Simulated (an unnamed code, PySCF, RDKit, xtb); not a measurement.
# C5H11N: ranking a sample of isomers

Which of a sample of isomers of C5H11N is the most stable in the gas at 298.15 K, and what are its properties? The sample is small against all isomers, and the most stable one of this formula need not be in it.

Plan: many cheap relaxations first (GFN2-xTB), then density-functional screening, relaxation at PBE-D3(BJ)/def2-SVP, vibrations (at GFN2-xTB) and a final energy. The numbers are computed, not measured.

**1. Candidates**

Isomers were taken from a list of plausible structures; this is a sample, not all of them. That gives 14 candidates.

| label | SMILES | spin |
| --- | --- | --- |
| c004 | C=C[C@H](N)CC | singlet |
| c010 | CC(C)[C@@H]1CN1 | singlet |
| c086 | NC1CCCC1 | singlet |
| c322 | C[C@@H]1CCNC1 | singlet |
| c348 | CCN=C(C)C | singlet |
| c431 | CCCN1CC1 | singlet |
| c727 | CNC1CCC1 | singlet |
| c744 | CCNC1CC1 | singlet |
| c809 | C=CCNCC | singlet |
| c827 | C/C=N/C(C)C | singlet |
| c845 | C/C=N/CCC | singlet |
| c878 | C1CCNCC1 | singlet |
| c908 | C=C(CC)CN | singlet |
| c911 | CCCC(C)=N | singlet |

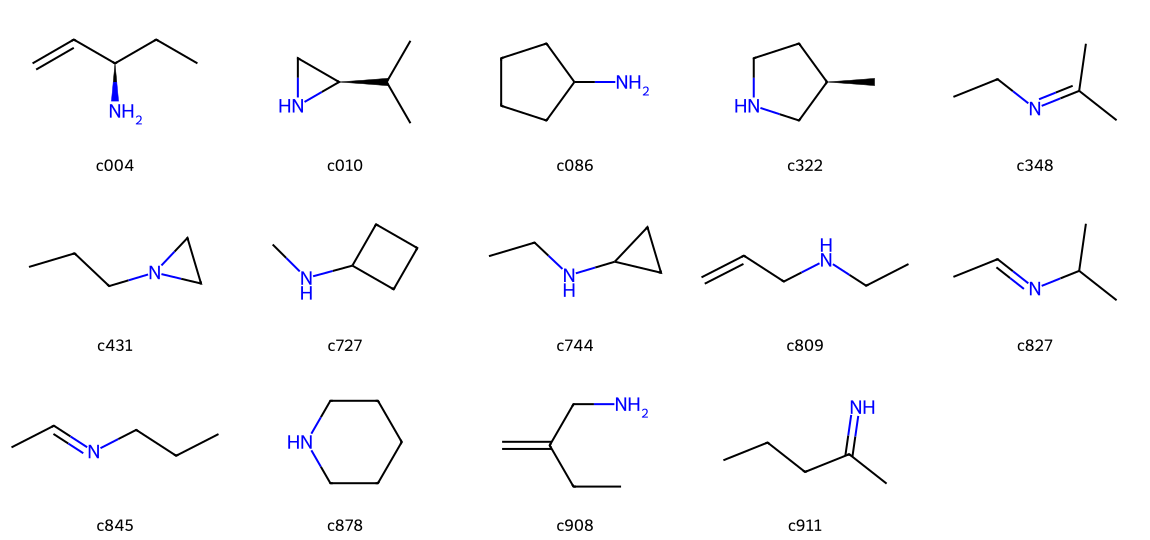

Structural formulas of the candidates.

Candidates are built by distance geometry, with a force field where one applies, in up to four conformers (letters a to d).

**2. Cheap relaxation of all starts**

All 40 starts are relaxed the same way. One of them, c004b (taken from a list of plausible isomers, embedded by distance geometry and MMFF94), in full:

The input, start.xyz:

```xyz
17
c004b
C      1.198560    -1.113861     3.080340
C      1.256238    -0.919307     1.726435
C      0.354748    -0.123555     0.817006
C     -0.352731    -1.114335    -0.178064
C     -1.213052    -0.338035    -1.187844
N     -0.664434     0.643105     1.589095
H      0.457457    -0.614404     3.695825
H      1.948787    -1.662484     3.583826
H      2.043954    -1.469898     1.229717
H      0.941818     0.560753     0.221979
H     -0.178567     1.220667     2.264212
H     -1.252296     0.009403     2.127595
H      0.410453    -1.714493    -0.710606
H     -1.008367    -1.817218     0.348511
H     -2.081402     0.193233    -0.709159
H     -1.633316    -1.067377    -1.932848
H     -0.596750     0.376938    -1.757112
```

Run with:

```bash
$ xtb start.xyz --gfn 2 --opt
```

The program printed (excerpt; [...] marks lines left out):

```text
* xtb version 6.7.1
[...]
          :  # basis functions                  35          :
[...]
          :  # electrons                        36          :
[...]
          :  Hamiltonian                  GFN2-xTB          :
[...]
          :  net charge                          0          :
          :  unpaired electrons                  0          :
[...]
   *** convergence criteria satisfied after 10 iterations ***
[...]
   *** GEOMETRY OPTIMIZATION CONVERGED AFTER 10 ITERATIONS ***
[...]
   *** convergence criteria satisfied after 3 iterations ***
[...]
         ::                     SUMMARY                     ::
         :::::::::::::::::::::::::::::::::::::::::::::::::::::
         :: total energy             -19.190706103177 Eh    ::
         :: gradient norm              0.000813375192 Eh/a0 ::
         :: HOMO-LUMO gap              4.385607810912 eV    ::
         ::.................................................::
         :: SCC energy               -19.488466880608 Eh    ::
         :: -> isotropic ES            0.013383852741 Eh    ::
         :: -> anisotropic ES          0.005713696253 Eh    ::
         :: -> anisotropic XC          0.016364536618 Eh    ::
         :: -> dispersion             -0.009962932095 Eh    ::
         :: repulsion energy           0.297760777431 Eh    ::
         :: add. restraining           0.000000000000 Eh    ::
         :: total charge              -0.000000000000 e     ::
         :::::::::::::::::::::::::::::::::::::::::::::::::::::
[...]
        18        2.0000           -0.3637843              -9.8991 (HOMO)
        19                         -0.2026162              -5.5135 (LUMO)
[...]
          | TOTAL ENERGY              -19.190706103177 Eh   |
          | GRADIENT NORM               0.000813375192 Eh/α |
          | HOMO-LUMO GAP               4.385607810912 eV   |
           -------------------------------------------------
[...]
```

**3. What the search left**

40 of the 40 relaxations converged; 1 ended on a minimum already found. 39 distinct structures remain, the lowest 22 here:

| label | start | SMILES after | spin | energy (kcal/mol) |
| --- | --- | --- | --- | --- |
| c878a | drawn | C1CCNCC1 | singlet | 0.0 |
| c322b | drawn | C[C@@H]1CCNC1 | singlet | 3.1 |
| c322a | drawn | C[C@@H]1CCNC1 | singlet | 4.6 |
| c086a | drawn | NC1CCCC1 | singlet | 4.9 |
| c086b | drawn | NC1CCCC1 | singlet | 5.2 |
| c348a | drawn | CCN=C(C)C | singlet | 13.8 |
| c348b | drawn | CCN=C(C)C | singlet | 14.3 |
| c827a | drawn | C/C=N/C(C)C | singlet | 16.4 |
| c845a | drawn | C/C=N/CCC | singlet | 18.1 |
| c827b | drawn | C/C=N/C(C)C | singlet | 18.4 |
| c911a | drawn | CCCC(C)=N | singlet | 18.4 |
| c911b | drawn | CCCC(C)=N | singlet | 18.5 |
| c911c | drawn | CCCC(C)=N | singlet | 18.7 |
| c911d | drawn | CCCC(C)=N | singlet | 19.0 |
| c845b | drawn | C/C=N/CCC | singlet | 19.7 |
| c727a | drawn | CNC1CCC1 | singlet | 19.8 |
| c727c | drawn | CNC1CCC1 | singlet | 21.1 |
| c431b | drawn | CCCN1CC1 | singlet | 21.6 |
| c431a | drawn | CCCN1CC1 | singlet | 21.6 |
| c431c | drawn | CCCN1CC1 | singlet | 22.0 |
| c010a | drawn | CC(C)[C@@H]1CN1 | singlet | 22.3 |
| c010b | drawn | CC(C)[C@@H]1CN1 | singlet | 24.4 |

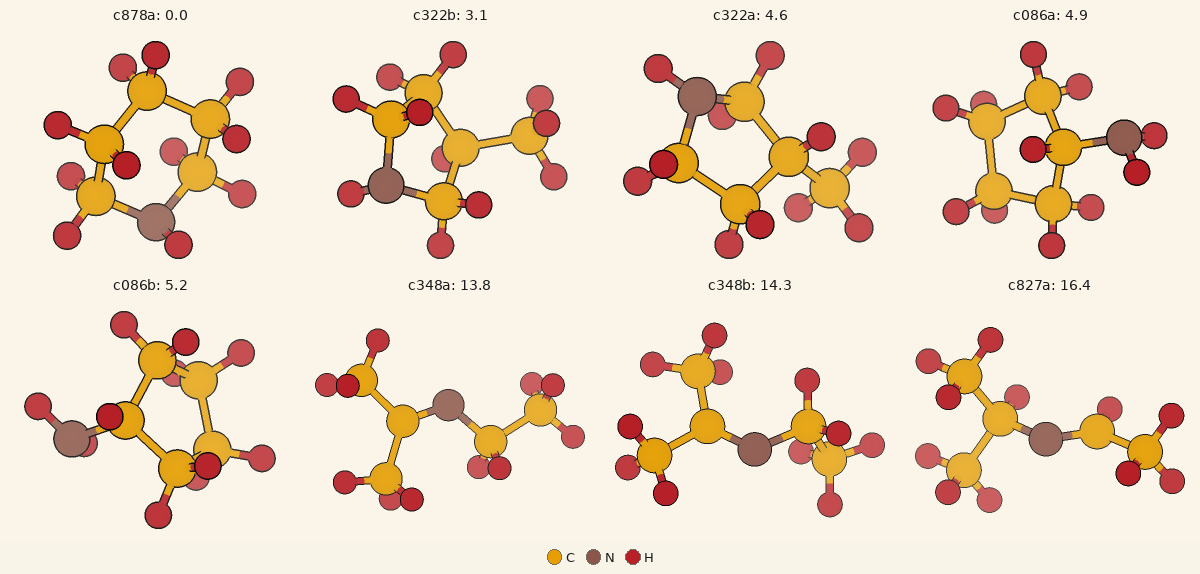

The 8 lowest minima that did not fall apart, with their GFN2-xTB energies in kcal/mol.

**4. Second filter: single points**

A choice of the minima (the low ones first, few conformers of a pattern, up to a cap) and the lowest that fell apart get a single point at r2SCAN-D4/def2-SVP on the tight-binding geometry, and one at HF/STO-3G for comparison. The lowest singlets are also tried as triplets at the same geometry (label ending in t). Within 60 kcal/mol but not screened, among others: c911c, c911d, c431a, c431c, c010a, c010b, c431d, c744b, c744c, c744a and 13 more. The first, c878a:

The input, input.yaml:

```yaml
basis:
  gaussian: {orbitals: def2-SVP}
crystal:
  periodic: [false, false, false]
  atoms:
    - {symbol: C, position_ang: [-1.258285, -0.087761, 0.680817]}
    - {symbol: C, position_ang: [-0.249745, -0.603091, 1.706825]}
    - {symbol: C, position_ang: [-0.726256, -1.948201, 2.268689]}
    - {symbol: C, position_ang: [-1.911817, -2.464422, 0.251215]}
    - {symbol: C, position_ang: [-1.487206, -1.142569, -0.400169]}
    - {symbol: "N", position_ang: [-0.961738, -2.943181, 1.238824]}
    - {symbol: H, position_ang: [-0.899814, 0.841442, 0.231902]}
    - {symbol: H, position_ang: [-2.205367, 0.124776, 1.183284]}
    - {symbol: H, position_ang: [0.723309, -0.737876, 1.226094]}
    - {symbol: H, position_ang: [-0.129533, 0.117531, 2.517267]}
    - {symbol: H, position_ang: [-1.669823, -1.804738, 2.805097]}
    - {symbol: H, position_ang: [0.007737, -2.349553, 2.971676]}
    - {symbol: H, position_ang: [-0.082016, -3.160772, 0.777260]}
    - {symbol: H, position_ang: [-2.036805, -3.241280, -0.507337]}
    - {symbol: H, position_ang: [-2.870488, -2.327841, 0.761605]}
    - {symbol: H, position_ang: [-0.561309, -1.297457, -0.961760]}
    - {symbol: H, position_ang: [-2.255039, -0.809866, -1.100906]}
magnetization: {spin_polarized: false}
hamiltonian: {xc: r2scan, dispersion: d4}
scf: {lower_state_search: "off"}
```

Run with:

```bash
$ dft run input.yaml --threads 4 --pin off --max-ram 8700MiB --events-out events.jsonl --progress --plain --runs-dir runs
```

The program printed (excerpt; [...] marks lines left out):

```text
Warning: RAYON_NUM_THREADS=4 ignored (pool sized by the plan → 4); use --threads N
Functional definition: r2SCAN
  name "r2SCAN"
[...]
1600 factors; their error is unknown
[...]
mean field -6845.31510004 eV, -251.5606900052 hartree, gradient 2.7e-6 eV, S^2 0.000000; 0 other end points of the search recorded, 0 dependent functions left out
reference -6845.31511090 eV, -251.5606904042 hartree; 24, 24 occupied and 115, 115 virtual orbitals, 1600 factors
Total energy: -6845.41303142 eV, -251.5642889172 hartree
Checks for a lower state left out: stability, starts, cluster_reference, orbital_swaps, neighbouring_geometries, increment
```

Run time: 1.8 s. Hardware: 4 threads of Arm Neoverse V2, shared host; peak memory 0.18 GiB.

Relative energies in kcal/mol, each column from its lowest structure that stays in one piece:

| label | SMILES | spin | GFN2-xTB | HF/STO-3G | r2SCAN-D4/def2-SVP |
| --- | --- | --- | --- | --- | --- |
| c878a | C1CCNCC1 | singlet | 0.0 | 0.0 | 0.0 |
| c086a | NC1CCCC1 | singlet | 4.9 | 4.2 | 1.0 |
| c086b | NC1CCCC1 | singlet | 5.2 | 5.0 | 1.6 |
| c322a | C[C@@H]1CCNC1 | singlet | 4.6 | 4.5 | 5.3 |
| c322b | C[C@@H]1CCNC1 | singlet | 3.1 | 4.1 | 5.5 |
| c911b | CCCC(C)=N | singlet | 18.5 | 33.6 | 7.1 |
| c911a | CCCC(C)=N | singlet | 18.4 | 33.7 | 7.3 |
| c827a | C/C=N/C(C)C | singlet | 16.4 | 33.9 | 9.4 |
| c348a | CCN=C(C)C | singlet | 13.8 | 33.5 | 9.8 |
| c348b | CCN=C(C)C | singlet | 14.3 | 33.7 | 10.3 |
| c845a | C/C=N/CCC | singlet | 18.1 | 35.5 | 11.8 |
| c827b | C/C=N/C(C)C | singlet | 18.4 | 36.4 | 13.5 |
| c845b | C/C=N/CCC | singlet | 19.7 | 36.6 | 14.4 |
| c727a | CNC1CCC1 | singlet | 19.8 | 29.1 | 25.6 |
| c727c | CNC1CCC1 | singlet | 21.1 | 30.4 | 26.9 |
| c431b | CCCN1CC1 | singlet | 21.6 | 44.7 | 30.0 |
| c878at | C1CCNCC1 | triplet | – | – | 138.8 |
| c086at | NC1CCCC1 | triplet | – | – | 145.8 |

**5. Relaxing the best candidates**

7 candidates are relaxed at PBE-D3(BJ)/def2-SVP (chosen among the lowest in one piece, one conformer a pattern). The first, c878a:

Edit input.yaml of step 4 so:

```diff
@@ -1,3 +1 @@
-basis:
-  gaussian: {orbitals: def2-SVP}
 crystal:
@@ -10,3 +8,3 @@
     - {symbol: C, position_ang: [-1.487206, -1.142569, -0.400169]}
-    - {symbol: "N", position_ang: [-0.961738, -2.943181, 1.238824]}
+    - {symbol: N, position_ang: [-0.961738, -2.943181, 1.238824]}
     - {symbol: H, position_ang: [-0.899814, 0.841442, 0.231902]}
@@ -22,4 +20,6 @@
     - {symbol: H, position_ang: [-2.255039, -0.809866, -1.100906]}
-magnetization: {spin_polarized: false}
-hamiltonian: {xc: r2scan, dispersion: d4}
-scf: {lower_state_search: "off"}
+basis:
+  gaussian: {orbitals: def2-SVP}
+scf: {lower_state_search: off}
+relax: {f_tol: 0.006}
+hamiltonian: {xc: pbe, dispersion: d3bj}
```

Run with:

```bash
$ dft run input.yaml --threads 4 --pin off --max-ram 8700MiB --events-out events.jsonl --progress --plain --runs-dir runs
```

The program printed (excerpt; [...] marks lines left out):

```text
Warning: RAYON_NUM_THREADS=4 ignored (pool sized by the plan → 4); use --threads N
[...]
Functional definition: PBE
  name "PBE"
[...]
1600 factors; their error is unknown
[...]
mean field -6840.21158537 eV, -251.3731393002 hartree, gradient 7.3e-6 eV, S^2 0.000000; 0 other end points of the search recorded, 0 dependent functions left out
[...]
reference -6840.21161867 eV, -251.3731405240 hartree; 24, 24 occupied and 115, 115 virtual orbitals, 1600 factors
[...]
Atom 13 at    -2.032275    -3.264105    -0.539866 Å, force     0.000020    -0.000429     0.000135 eV/Å
Atom 14 at    -2.905503    -2.356367     0.717794 Å, force    -0.000808    -0.000094    -0.000439 eV/Å
Atom 15 at    -0.573945    -1.288979    -1.003699 Å, force     0.000180    -0.000095     0.000537 eV/Å
Atom 16 at    -2.283909    -0.797530    -1.121823 Å, force    -0.000866     0.000444    -0.000641 eV/Å
Dipole moment:     0.115264     0.139433    -0.103467 e Å
Checks for a lower state left out: stability, starts, cluster_reference, orbital_swaps, neighbouring_geometries, increment
```

Wall time 5.4 s (4 threads of Arm Neoverse V2, shared host); peak memory 0.18 GiB.

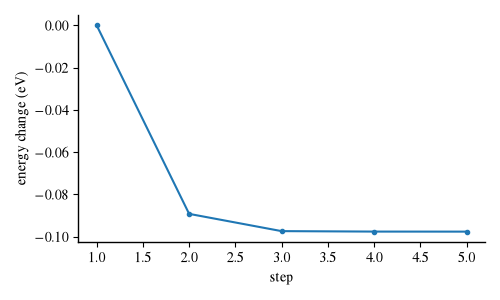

Energy along the run, all evaluated steps.

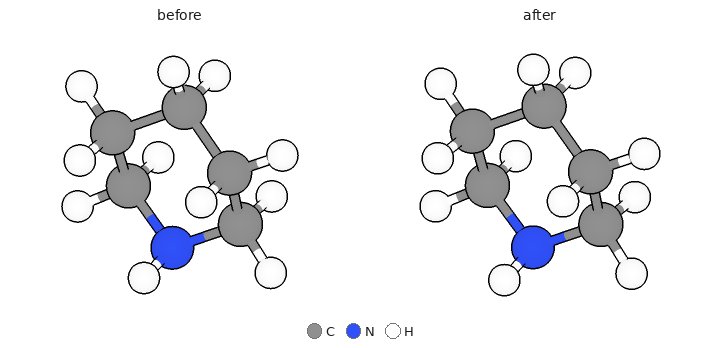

Before and after, at one scale.

After the run. Some bond lengths: C1–C2 1.536 Å, C2–C3 1.540 Å, C1–C5 1.536 Å, C4–C5 1.540 Å, C3–N6 1.462 Å, C4–N6 1.462 Å, C1–H7 1.110 Å, C1–H8 1.114 Å, C2–H9 1.114 Å, C2–H10 1.111 Å, C3–H11 1.115 Å, C3–H12 1.110 Å, N6–H13 1.029 Å, C4–H14 1.110 Å, C4–H15 1.115 Å, C5–H16 1.114 Å. Some angles: C1–C2–C3 110.6°, C2–C1–C5 110.8°, C2–C3–N6 114.3°, C1–C5–C4 110.6°, C5–C4–N6 114.3°, C3–N6–C4 112.2°, C1–C2–H9 109.4°, C1–C2–H10 110.9°, C3–C2–H9 108.9°, C3–C2–H10 110.4°.

**6. Ranking at PBE-D3(BJ)/def2-SVP**

| label | spin | r2SCAN-D4/def2-SVP (kcal/mol) | PBE-D3(BJ)/def2-SVP, relaxed (kcal/mol) | time |
| --- | --- | --- | --- | --- |
| c878a | singlet | 0.0 | 0.0 | 5.4 s |
| c086a | singlet | 1.0 | 1.2 | 6.6 s |
| c322a | singlet | 5.3 | 5.4 | 18 s |
| c911b | singlet | 7.1 | 6.6 | 12 s |
| c827a | singlet | 9.4 | 9.0 | 6.3 s |
| c348a | singlet | 9.8 | 9.1 | 6 s |
| c845a | singlet | 11.8 | 10.8 | 9.3 s |

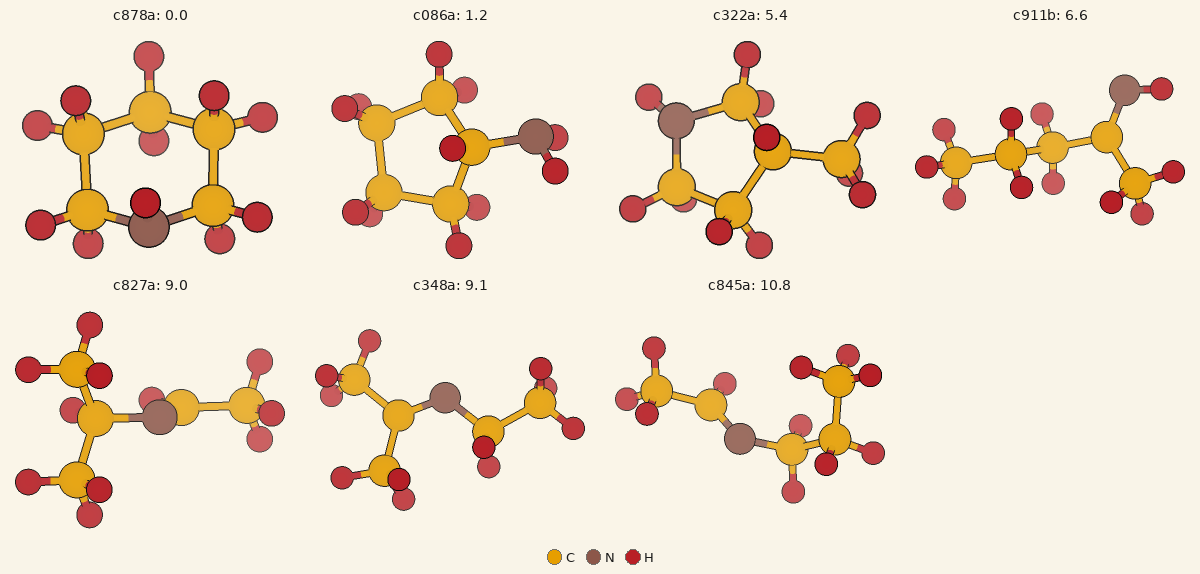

The relaxed structures, with energies at PBE-D3(BJ)/def2-SVP in kcal/mol.

(Continued in part 2 of 3.)
